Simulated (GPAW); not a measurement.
**MoO3: core level calculation**

The run: core level calculation of MoO3, SMILES [O]=[Mo](=[O])=[O]. Method and program: DELTA-SCF (PBE)/real-space grid, scalar-relativistic datasets (GPAW 26.7.0).

The geometry comes from this level: GFN2-xTB. Figures and captions count atoms from 1; the log counts them from 0 in places.

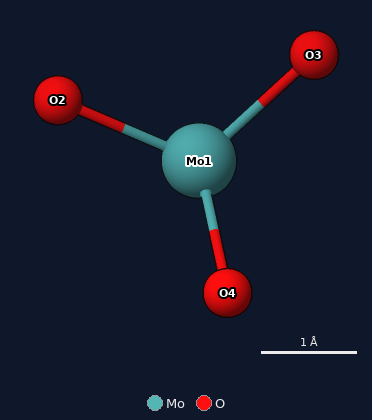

**Figure 1.** The structure (ball-and-stick view, seen at a tilt; atoms are numbered from 1 in the order of the input). Sticks mark near contacts. Bond lengths as drawn: Mo–O 1.66 Å.

Key numbers

| quantity | value |
| --- | --- |
| outcome | converged |
| hardware | 1 thread of Arm Neoverse V1, 24 GiB of memory available, shared host |
| wall time | 2.3 min |
| peak memory | 2 GiB |

Remarks

Settings chosen away from the usual ones: vacuum set to 6.0 (from 4.5); nbands set to -5. The run takes a singlet; with an open-shell metal another spin state may lie lower.

Input file (gs.py)
```python
from ase.io.zmatrix import parse_zmatrix
from gpaw import GPAW, setup_paths
from gpaw.atom.configurations import parameters
from gpaw.atom.generator import Generator

# Set up the molecule
mol = parse_zmatrix("""
Mo
O 1 1.656798
O 1 1.656768 2 111.73625
O 1 1.656724 3 111.73152 2 -126.01754
""")
mol.center(vacuum=6.0)

# DFT calculator
dft = GPAW(mode="fd",
           h=0.2,
           xc="PBE",
           occupations={"name": "fermi-dirac", "width": 0.01},
           nbands=-5,
           maxiter=100,
           poissonsolver={"name": "MomentCorrectionPoissonSolver", "poissonsolver": "fast", "moment_corrections": 9},
           symmetry="off",
           txt="-")
mol.calc = dft
e0 = mol.get_potential_energy() + dft.get_reference_energy()

# Dataset with a full core hole
Generator("O", xcname="PBE", scalarrel=True, corehole=(1, 0, 1.0), nofiles=True, txt=None).run(name="ch1s", **parameters["O"])
setup_paths.insert(0, ".")
dft = GPAW(mode="fd",
           h=0.2,
           xc="PBE",
           occupations={"name": "fermi-dirac", "width": 0.01},
           nbands=-5,
           maxiter=100,
           poissonsolver={"name": "MomentCorrectionPoissonSolver", "poissonsolver": "fast", "moment_corrections": 9},
           symmetry="off",
           setups={1: "ch1s"},
           spinpol=True,
           txt="-")
mol.calc = dft
e1 = mol.get_potential_energy() + dft.get_reference_energy()
be = e1 - e0
print(f"O 1s binding energy: {be:.2f} eV")
```

Launch command:
```bash
python3 -u gs.py | tee gs.out
```

The program's output
```
__  _  _
 | _ |_)|_||  |
 |__||  | ||/\| - 26.7.0

units:  Angstrom and eV
cores:  1
OpenMP: False

Versions:
  Python: 3.12.14
  ASE:    3.29.0
  Numpy:  2.5.5
  Scipy:  1.18.1
  Libxc:  7.0.0

        _gpaw.cpython-312-aarch64-linux-gnu.so

Input parameters:
  mode=FD(),
  h=0.2,
  maxiter=100,
  nbands=-5,
  occupations=Occupations(name='fermi-dirac', width=0.01),
  poissonsolver=PoissonSolver(name='MomentCorrectionPoissonSolver', poissonsolver='fast', moment_corrections=9),
  symmetry=Symmetry(point_group=False, time_reversal=False),
  xc=XC(name='PBE')

Diagonalizing LCAO Hamiltonian
Converting LCAO to fd mode
          .----------------------------------.
         /|                                  |
        / |                                  |
       /  |                                  |
      /   |                                  |
     /    |                                  |
    /     |                                  |
   /      |                                  |
  /       |                                  |
 *        |                                  |
 |        |                                  |
 |        |          O                       |
 |        |           Mo  O                  |
 |        |                                  |
 |        |        O                         |
 |        |                                  |
 |        .----------------------------------.
 |       /                                  /
 |      /                                  /
 |     /                                  /
 |    /                                  /
 |   /                                  /
 |  /                                  /
 | /                                  /
 |/                                  /
 *----------------------------------*

Atoms  # Å, Bohr magnetons
|   | symbol |        x |        y |        z |    initial magnetic moments |
|---|--------|----------|----------|----------|-----------------------------|
| 0 |     Mo | 6.613558 | 6.904942 | 7.244783 | ( 0.0000,  0.0000,  0.0000) |
| 1 |      O | 8.270356 | 6.904942 | 7.244783 | ( 0.0000,  0.0000,  0.0000) |
| 2 |      O | 6.000000 | 8.443911 | 7.244783 | ( 0.0000,  0.0000,  0.0000) |
| 3 |      O | 6.000102 | 6.000000 | 6.000000 | ( 0.0000,  0.0000,  0.0000) |

Unit cell  # Å
| periodic |         x |         y |         z |   lengths |    angles |
|----------|-----------|-----------|-----------|-----------|-----------|
|       no | 14.270356 |  0.000000 |  0.000000 | 14.270356 | 90.000000 |
|       no |  0.000000 | 14.443911 |  0.000000 | 14.443911 | 90.000000 |
|       no |  0.000000 |  0.000000 | 13.244783 | 13.244783 | 90.000000 |

Number of symmetries: 1
Symmetry operations  # r_c * U_cc + t_c -> r_c
|   | kind |            matrix            |
|---|------|------------------------------|
| 0 |  E   |  1, 0, 0,  0, 1, 0,  0, 0, 1 |

BZ-sampling:
  Number of BZ points: 1
  Number of IBZ points: 1

  Monkhorst-Pack size: [1, 1, 1]
  Monkhorst-Pack shift: [0, 0, 0]

K-points  # in reciprocal-cell coordinates
|   |                                coordinates |     weight |
|---|--------------------------------------------|------------|
| 0 | (  0.00000000,   0.00000000,   0.00000000) | 1.00000000 |

Uniform wave function grid shape: (np.int64(71), np.int64(71), np.int64(67))
Spin-components: 1 (collinear spins)
Bands:           21
Projectors:      21
Spin-degeneracy: 2
Datatype:        float64

  Storage: CPU
  Wave functions: 56_741_496 bytes (56_741_496 per core)

Parallelization:
  kpt:    1
  domain: 1
  band:   1

Density:
  Valence electrons: 32.0
  Components: 1
  Grid points: [72 72 68]
  Charge: 0.0  # |e|

Potential:
  Grid points: [72 72 68]

species:
  Mo:
    name:    Molybdenum
    Z:       42.0
    valence: 14
    core:    28
    charge:  0.0  # [|e|]
    file:    Mo.PBE.gz
    compensation charges:
      type: gauss
      rc: 0.38  # [Å]
      lmax: 2
    cutoffs:
      filter: 2.16  # [Å]
      core: 1.42  # [Å]
    projectors
    | kind |    occ | energy [eV] | rcut [Å] |
    |------|--------|-------------|----------|
    |   4s |  2.000 |     -64.307 |    1.238 |
    |   5s |  1.000 |      -4.084 |    1.238 |
    |   4p |  6.000 |     -38.491 |    1.296 |
    |   5p |  0.000 |      -1.044 |    1.296 |
    |   4d |  5.000 |      -3.754 |    1.296 |
    |    d |        |      23.458 |    1.296 |

    Using partial waves for Mo as LCAO basis

  O:
    name:    Oxygen
    Z:       8.0
    valence: 6
    core:    2
    charge:  0.0  # [|e|]
    file:    O.PBE.gz
    compensation charges:
      type: gauss
      rc: 0.21  # [Å]
      lmax: 2
    cutoffs:
      filter: 1.17  # [Å]
      core: 0.83  # [Å]
    projectors
    | kind |    occ | energy [eV] | rcut [Å] |
    |------|--------|-------------|----------|
    |   2s |  2.000 |     -23.961 |    0.688 |
    |   2p |  4.000 |      -9.029 |    0.598 |
    |    s |        |       3.251 |    0.688 |
    |    p |        |      18.182 |    0.598 |
    |    d |        |       0.000 |    0.619 |

    Using partial waves for O as LCAO basis

Reference energy: -116256.629535  # eV

eigensolver:
  PPCG
  Converge bands: occupied
  niter=2

density mixing:
  MSR1-Mixer
  Pratt-step length: 0.05
  Maximum mixing coefficient: 0.75
  Old densities: 10
  SVD Regularization: 0.005
  Good broyden scale: 1.0
  Trust region scale: 1.0
  Backstep threshold: 4.0
  History deletion threshold: 6.0
  Fourier metric: weight=20.0, sigma=0.015

occupation numbers:
  Fermi-Dirac:
    width: 0.0100  # eV

FastPoissonSolver using
    Stencil: 6*3+1=19 point O(h^6) finite-difference Laplacian
    FFT axes: []
    FST axes: [np.int64(2), np.int64(0), np.int64(1)]

    1 moment corrections:
      [center] range(0, 9)
xc functional:
  name: PBE with 2 nearest neighbor stencil
interpolation: tri-quintic # 5. degree polynomial

Initialization done in: 7.906 s

convergence criteria:
- Maximum [total energy] change in last 3 cyles: 0.0005 eV / valence electron
- Maximum integral of absolute [dens]ity change: 0.0001 electrons / valence electron
- Maximum integral of absolute [eigenst]ate change: 4e-08 eV^2 / valence electron
maximum number of iterations: 100

SCF iterations
|iter     |     time |      energy | eigst |  dens |
|---------|----------|-------------|-------|-------|
|iter:   1| 00:00:10 |  -42.547908 | +0.87 |       |
|iter:   2| 00:00:13 |  -38.653740 | -0.03 | -0.66 |
|iter:   3| 00:00:15 |  -32.241992 | +0.56 | -0.74 |
|iter:   4| 00:00:18 |  -31.703103 | -0.27 | -1.20 |
|iter:   5| 00:00:21 |  -31.635327 | -1.16 | -1.47 |
|iter:   6| 00:00:24 |  -31.638271 | -1.53 | -1.95 |
|iter:   7| 00:00:27 |  -31.629970c| -2.20 | -2.23 |
|iter:   8| 00:00:29 |  -31.630112c| -2.99 | -2.61 |
|iter:   9| 00:00:32 |  -31.630056c| -4.12 | -3.16 |
|iter:  10| 00:00:35 |  -31.630067c| -4.61 | -3.66 |
|iter:  11| 00:00:38 |  -31.630059c| -5.17 | -3.75 |
|iter:  12| 00:00:41 |  -31.630060c| -6.04 | -4.31c|
|iter:  13| 00:00:43 |  -31.630060c| -7.16 | -4.77c|
|iter:  14| 00:00:45 |  -31.630060c| -7.64c| -5.35c|

Converged in 14 steps
SCF loop duration: 36.970 s (2.641 s/step)
Energy contributions relative to reference atoms: (reference = -116256.629535)

Energy contributions:
  Kinetic:          33.826449
  Coulomb:         -41.977985
  Zero:              0.803686
  External:          0.000000
  Xc:              -24.282210
  Entropy:          -0.000000
  Spinorbit:         0.000000
  ----------------------------
  Free energy:     -31.630060
  Extrapolated:    -31.630060

dipole moment: (-0.262178, -0.387016, 0.760614)  # |e|*Ang

Fermi level: -7.170
Eigenvalues  # (at kpt = [0.000, 0.000, 0.000])
| band index |      eig [eV] | occ [0-2] |
|------------|---------------|-----------|
|          0 |       -67.900 |     2.000 |
|        ... |               |           |
|          8 |       -10.928 |     2.000 |
|          9 |       -10.329 |     2.000 |
|         10 |       -10.328 |     2.000 |
|         11 |       -10.110 |     2.000 |
|         12 |        -8.209 |     2.000 |
|         13 |        -7.707 |     2.000 |
|         14 |        -7.703 |     2.000 |
|         15 |        -7.581 |     2.000 |
|         16 |        -5.317 |     0.000 |
|         17 |        -3.011 |     0.000 |
|         18 |        -3.008 |     0.000 |
|         19 |        -0.066 |     0.000 |
|         20 |        -0.052 |     0.000 |

Gap: 2.263 eV
Transition (v -> c):
  (s=0, k=0, n=15, [0.00, 0.00, 0.00]) -> (s=0, k=0, n=16, [0.00, 0.00, 0.00])
No difference between direct/indirect transitions
vacuum-level: 0.000  # V
  __  _  _
 | _ |_)|_||  |
 |__||  | ||/\| - 26.7.0

units:  Angstrom and eV
cores:  1
OpenMP: False

Versions:
  Python: 3.12.14
  ASE:    3.29.0
  Numpy:  2.5.5
  Scipy:  1.18.1
  Libxc:  7.0.0

        _gpaw.cpython-312-aarch64-linux-gnu.so

Input parameters:
  mode=FD(),
  h=0.2,
  maxiter=100,
  nbands=-5,
  occupations=Occupations(name='fermi-dirac', width=0.01),
  poissonsolver=PoissonSolver(name='MomentCorrectionPoissonSolver', poissonsolver='fast', moment_corrections=9),
  setups={1: 'ch1s'},
  spinpol=True,
  symmetry=Symmetry(point_group=False, time_reversal=False),
  xc=XC(name='PBE')

Diagonalizing LCAO Hamiltonian
Converting LCAO to fd mode
          .----------------------------------.
         /|                                  |
        / |                                  |
       /  |                                  |
      /   |                                  |
     /    |                                  |
    /     |                                  |
   /      |                                  |
  /       |                                  |
 *        |                                  |
 |        |                                  |
 |        |          O                       |
 |        |           Mo  O                  |
 |        |                                  |
 |        |        O                         |
 |        |                                  |
 |        .----------------------------------.
 |       /                                  /
 |      /                                  /
 |     /                                  /
 |    /                                  /
 |   /                                  /
 |  /                                  /
 | /                                  /
 |/                                  /
 *----------------------------------*

Atoms  # Å, Bohr magnetons
|   | symbol |        x |        y |        z |    initial magnetic moments |
|---|--------|----------|----------|----------|-----------------------------|
| 0 |     Mo | 6.613558 | 6.904942 | 7.244783 | ( 0.0000,  0.0000,  0.0000) |
| 1 |      O | 8.270356 | 6.904942 | 7.244783 | ( 0.0000,  0.0000,  0.0000) |
| 2 |      O | 6.000000 | 8.443911 | 7.244783 | ( 0.0000,  0.0000,  0.0000) |
| 3 |      O | 6.000102 | 6.000000 | 6.000000 | ( 0.0000,  0.0000,  0.0000) |

Unit cell  # Å
| periodic |         x |         y |         z |   lengths |    angles |
|----------|-----------|-----------|-----------|-----------|-----------|
|       no | 14.270356 |  0.000000 |  0.000000 | 14.270356 | 90.000000 |
|       no |  0.000000 | 14.443911 |  0.000000 | 14.443911 | 90.000000 |
|       no |  0.000000 |  0.000000 | 13.244783 | 13.244783 | 90.000000 |

Number of symmetries: 1
Symmetry operations  # r_c * U_cc + t_c -> r_c
|   | kind |            matrix            |
|---|------|------------------------------|
| 0 |  E   |  1, 0, 0,  0, 1, 0,  0, 0, 1 |

BZ-sampling:
  Number of BZ points: 1
  Number of IBZ points: 1

  Monkhorst-Pack size: [1, 1, 1]
  Monkhorst-Pack shift: [0, 0, 0]

K-points  # in reciprocal-cell coordinates
|   |                                coordinates |     weight |
|---|--------------------------------------------|------------|
| 0 | (  0.00000000,   0.00000000,   0.00000000) | 1.00000000 |

Uniform wave function grid shape: (np.int64(71), np.int64(71), np.int64(67))
Spin-components: 2 (collinear spins)
Bands:           21
Projectors:      21
Spin-degeneracy: 1
Datatype:        float64

  Storage: CPU
  Wave functions: 113_482_992 bytes (113_482_992 per core)

Parallelization:
  kpt:    1
  domain: 1
  band:   1

Density:
  Valence electrons: 33.0
  Components: 2
  Grid points: [72 72 68]
  Charge: 1.0  # |e|

Potential:
  Grid points: [72 72 68]

species:
  Mo:
    name:    Molybdenum
    Z:       42.0
    valence: 14
    core:    28
    charge:  0.0  # [|e|]
    file:    Mo.PBE.gz
    compensation charges:
      type: gauss
      rc: 0.38  # [Å]
      lmax: 2
    cutoffs:
      filter: 2.16  # [Å]
      core: 1.42  # [Å]
    projectors
    | kind |    occ | energy [eV] | rcut [Å] |
    |------|--------|-------------|----------|
    |   4s |  2.000 |     -64.307 |    1.238 |
    |   5s |  1.000 |      -4.084 |    1.238 |
    |   4p |  6.000 |     -38.491 |    1.296 |
    |   5p |  0.000 |      -1.044 |    1.296 |
    |   4d |  5.000 |      -3.754 |    1.296 |
    |    d |        |      23.458 |    1.296 |

    Using partial waves for Mo as LCAO basis

  O:  # (1.0 core hole)
    name:    Oxygen
    Z:       8.0
    valence: 6
    core:    1.0
    charge:  1.0  # [|e|]
    file:    O.ch1s.PBE
    compensation charges:
      type: gauss
      rc: 0.21  # [Å]
      lmax: 2
    cutoffs:
      filter: 1.17  # [Å]
      core: 0.77  # [Å]
    projectors
    | kind |    occ | energy [eV] | rcut [Å] |
    |------|--------|-------------|----------|
    |   2s |  2.000 |     -43.769 |    0.688 |
    |   2p |  4.000 |     -28.908 |    0.598 |
    |    s |        |     -16.558 |    0.688 |
    |    p |        |      -1.697 |    0.598 |
    |    d |        |       0.000 |    0.619 |

    Using partial waves for O as LCAO basis

  O:
    name:    Oxygen
    Z:       8.0
    valence: 6
    core:    2
    charge:  0.0  # [|e|]
    file:    O.PBE.gz
    compensation charges:
      type: gauss
      rc: 0.21  # [Å]
      lmax: 2
    cutoffs:
      filter: 1.17  # [Å]
      core: 0.83  # [Å]
    projectors
    | kind |    occ | energy [eV] | rcut [Å] |
    |------|--------|-------------|----------|
    |   2s |  2.000 |     -23.961 |    0.688 |
    |   2p |  4.000 |      -9.029 |    0.598 |
    |    s |        |       3.251 |    0.688 |
    |    p |        |      18.182 |    0.598 |
    |    d |        |       0.000 |    0.619 |

    Using partial waves for O as LCAO basis

Reference energy: -115701.830603  # eV

eigensolver:
  PPCG
  Converge bands: occupied
  niter=2

density mixing:
  MSR1-Mixer
  Pratt-step length: 0.05
  Maximum mixing coefficient: 0.75
  Old densities: 10
  SVD Regularization: 0.005
  Good broyden scale: 1.0
  Trust region scale: 1.0
  Backstep threshold: 4.0
  History deletion threshold: 6.0
  Fourier metric: weight=20.0, sigma=0.015

occupation numbers:
  Fermi-Dirac:
    width: 0.0100  # eV

FastPoissonSolver using
    Stencil: 6*3+1=19 point O(h^6) finite-difference Laplacian
    FFT axes: []
    FST axes: [np.int64(2), np.int64(0), np.int64(1)]

    1 moment corrections:
      [center] range(0, 9)
xc functional:
  name: PBE with 2 nearest neighbor stencil
interpolation: tri-quintic # 5. degree polynomial

Initialization done in: 8.815 s

convergence criteria:
- Maximum [total energy] change in last 3 cyles: 0.0005 eV / valence electron
- Maximum integral of absolute [dens]ity change: 0.0001 electrons / valence electron
- Maximum integral of absolute [eigenst]ate change: 4e-08 eV^2 / valence electron
maximum number of iterations: 100

SCF iterations
|iter     |     time |      energy | eigst |  dens |  magmom |
|---------|----------|-------------|-------|-------|---------|
|iter:   1| 00:00:58 |  -68.145940 | +0.91 |       |  +0.0000|
|iter:   2| 00:01:04 |  -63.589605 | -0.03 | -0.68 |  +0.0000|
|iter:   3| 00:01:09 |  -50.228199 | +0.46 | -0.75 |  +0.0000|
|iter:   4| 00:01:14 |  -49.973050 | -0.27 | -1.18 |  +0.0000|
|iter:   5| 00:01:20 |  -50.008878 | -0.98 | -1.43 |  +0.0000|
|iter:   6| 00:01:25 |  -49.859440 | -1.23 | -1.43 |  +0.0000|
|iter:   7| 00:01:31 |  -49.862309 | -1.96 | -2.09 |  -0.0000|
|iter:   8| 00:01:37 |  -49.862049c| -2.65 | -2.43 |  -0.0000|
|iter:   9| 00:01:42 |  -49.861202c| -3.12 | -2.58 |  -0.0000|
|iter:  10| 00:01:48 |  -49.861282c| -3.94 | -3.10 |  -0.0000|
|iter:  11| 00:01:53 |  -49.861233c| -4.47 | -3.36 |  -0.0000|
|iter:  12| 00:01:59 |  -49.861233c| -5.24 | -3.67 |  +0.0000|
|iter:  13| 00:02:04 |  -49.861233c| -6.16 | -4.20c|  +0.0000|
|iter:  14| 00:02:10 |  -49.861233c| -6.88 | -4.66c|  -0.0000|
|iter:  15| 00:02:16 |  -49.861233c| -7.59c| -4.95c|  +0.0000|

Converged in 15 steps
SCF loop duration: 81.480 s (5.432 s/step)
Energy contributions relative to reference atoms: (reference = -115701.830603)

Energy contributions:
  Kinetic:          40.460739
  Coulomb:         -54.825772
  Zero:              1.105760
  External:          0.000000
  Xc:              -36.601959
  Entropy:          -0.000000
  Spinorbit:         0.000000
  ----------------------------
  Free energy:     -49.861233
  Extrapolated:    -49.861233

dipole moment: (6.612139, 6.652397, 7.741210)  # |e|*Ang

Total magnetic moment: (0.000000, 0.000000, 0.000000)

Local magnetic moments
|        x |        y |         z |
|----------|----------|-----------|
| 0.000000 | 0.000000 |  0.039063 |  # Mo   0
| 0.000000 | 0.000000 | -0.152541 |  # O    1
| 0.000000 | 0.000000 |  0.015985 |  # O    2
| 0.000000 | 0.000000 |  0.015995 |  # O    3

Fermi level: -13.465
Eigenvalues  # (at kpt = [0.000, 0.000, 0.000])
| band index |      eig [eV] | occ [0-1] |      eig [eV] | occ [0-1] |
|------------|---------------|-----------|---------------|-----------|
|          0 |       -75.909 |     1.000 |       -75.891 |     1.000 |
|        ... |               |           |               |           |
|          8 |       -19.515 |     1.000 |       -20.301 |     1.000 |
|          9 |       -19.386 |     1.000 |       -20.248 |     1.000 |
|         10 |       -17.743 |     1.000 |       -17.768 |     1.000 |
|         11 |       -17.634 |     1.000 |       -17.610 |     1.000 |
|         12 |       -16.472 |     1.000 |       -16.754 |     1.000 |
|         13 |       -16.017 |     1.000 |       -16.102 |     1.000 |
|         14 |       -15.792 |     1.000 |       -15.914 |     1.000 |
|         15 |       -14.817 |     1.000 |       -14.796 |     1.000 |
|         16 |       -12.330 |     0.000 |       -12.362 |     0.000 |
|         17 |       -10.989 |     0.000 |       -11.114 |     0.000 |
|         18 |       -10.507 |     0.000 |       -10.519 |     0.000 |
|         19 |        -7.625 |     0.000 |        -7.789 |     0.000 |
|         20 |        -7.535 |     0.000 |        -7.599 |     0.000 |

Gap: 2.434 eV
Transition (v -> c):
  (s=1, k=0, n=15, [0.00, 0.00, 0.00]) -> (s=1, k=0, n=16, [0.00, 0.00, 0.00])
No difference between direct/indirect transitions
vacuum-level: 0.000  # V
O 1s binding energy: 536.57 eV
```
